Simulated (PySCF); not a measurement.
**Core-level calculation of C2H5NO2Si**

System: C2H5NO2Si.
Method: delta-SCF UKS SCAN, pcX-2 on the ionised atom, pcseg-1 elsewhere, spin-free X2C (PySCF 2.14.0).

Figures and captions count atoms from 1; the log counts them from 0 in places.

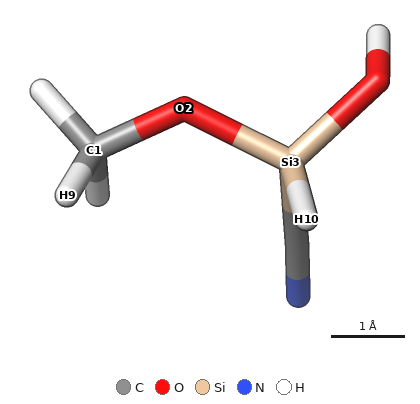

**Figure 1.** The input geometry (stick view, seen at a tilt; atoms are numbered from 1 in the order of the input). Bond lengths as drawn: C–H 1.10 Å, C–N 1.16 Å, C–O 1.40 Å, C–Si 1.87 Å, H–O 0.96 Å, H–Si 1.48 Å and O–Si 1.64 Å.

**The input**
```
{"job": {"kind": "xps"}, "charge": 0, "multiplicity": 1}
C      1.761136    -0.000874     0.244796
O      0.605774    -0.765489     0.014361
Si    -0.946608    -0.424719     0.423799
O     -1.983172    -1.348924    -0.445242
C     -1.189177     1.384328     0.008188
N     -1.301490     2.506818    -0.261363
H      1.628133     1.048899    -0.070145
H      2.587457    -0.435750    -0.335595
H      2.046889    -0.011886     1.310677
H     -1.271346    -0.628413     1.849787
H     -1.903163    -1.345783    -1.404029
```

The first line tells a small driver script what to run in PySCF; the rest is the geometry in Å.

Machine: 1 CPU thread, shared host.

Launched with:
```bash
OMP_NUM_THREADS=1 python <driver script> task.json out
```

**What the program printed**
```
ground state, core basis on atom 0 (C), 144 functions
  cycle   1  E = -574.35574581  |g| = 9.03e-01
  cycle   2  E = -573.87417286  |g| = 1.78e+00
  cycle   3  E = -574.49298101  |g| = 3.02e-01
  cycle   4  E = -574.50753462  |g| = 1.78e-01
  cycle   5  E = -574.51469826  |g| = 3.66e-02
  cycle   6  E = -574.51500807  |g| = 1.26e-02
  cycle   7  E = -574.51503339  |g| = 4.67e-03
  cycle   8  E = -574.51503852  |g| = 1.24e-03
  cycle   9  E = -574.51503950  |g| = 4.37e-04
  E(ground) = -574.56019778 Eh
hole in C 1s of atom 0
  cycle   1  E = -563.20288476  |g| = 1.49e+00
[... 104 cycles left out ...]
  cycle   4  E = -559.42981104  |g| = 6.72e-01
  cycle   5  E = -559.54543841  |g| = 4.41e-01
  cycle   6  E = -559.61491892  |g| = 1.14e-01
  cycle   7  E = -559.62288595  |g| = 4.93e-02
  cycle   8  E = -559.62388083  |g| = 2.42e-02
  cycle   9  E = -559.62422393  |g| = 1.15e-02
  cycle  10  E = -559.62433851  |g| = 5.75e-03
  cycle  11  E = -559.62439207  |g| = 3.38e-03
  cycle  12  E = -559.62440744  |g| = 1.15e-03
  cycle  13  E = -559.62440849  |g| = 4.12e-04
  E(ion) = -559.66842766 Eh   <S^2> = 0.8246   hole on atom = 1.000   binding energy = 405.551 eV
```

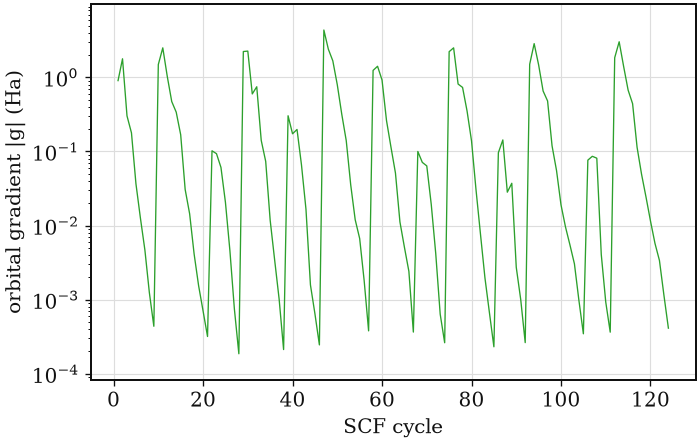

**Figure 2.** Convergence of the self-consistent field: orbital gradient |g| against the SCF cycle. All cycles printed in the log are drawn one after another.

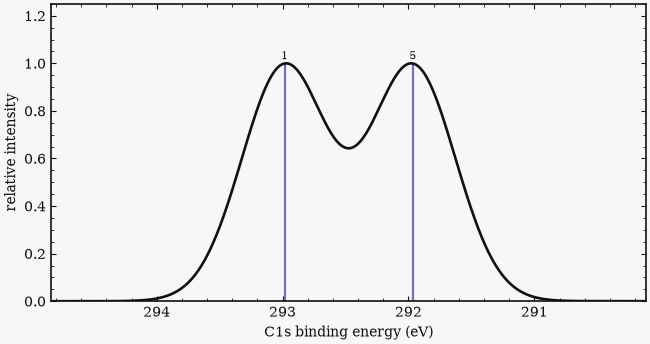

**Figure 3.** C1s binding energies by ΔSCF of the atoms computed, labelled by atom number, with a Gaussian envelope of 0.8 eV full width. They run from 291.97 eV (atom 5) to 292.98 eV (atom 1).

**Results in brief**

- outcome: converged
- wall time: 43 s
- peak memory: 0.5 GiB

Hardware used: one thread of Arm Neoverse V2. The machine was shared with other jobs.
